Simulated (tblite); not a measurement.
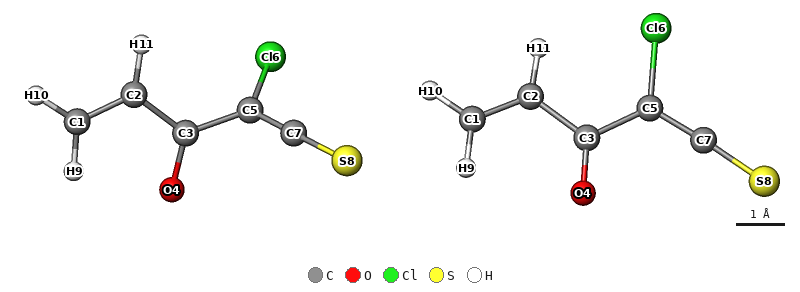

Two geometries of C5H3ClOS, drawn at one scale. One is the start of a relaxation, the other its converged end. The picture is a ball-and-stick view, seen at a tilt.

Level of theory: GFN2-xTB geometry optimisation, gas phase (tblite 0.8.0). 

### Which one is relaxed?

The right one is the relaxed one. The energy falls by 71.9 kJ/mol in 81 geometry steps. Cl6 moves most after the best rigid fit: 1.36 Å. Largest moves by element: Cl 1.36 Å, S 1.28 Å, O 1.17 Å, H 0.94 Å, C 0.47 Å. Some distances before and after: C7–S8 1.621 → 1.543 Å, C3–O4 1.261 → 1.214 Å, C3–C5 1.449 → 1.482 Å, C2–H11 1.106 → 1.078 Å. Among the angles between lasting bonds that change: C2–C3–C5 124.2° → 116.1°, C3–C5–C7 115.4° → 121.9°, C2–C3–O4 116.8° → 123.2°. Groups turn about C3–C5 by about 75°.

The GFN2-xTB geometry optimisation behind this (11 atoms in its input) took 0.95 s on one thread of Arm Neoverse N1, with a peak memory of 0.18 GiB. The host was shared, so the time is rough.
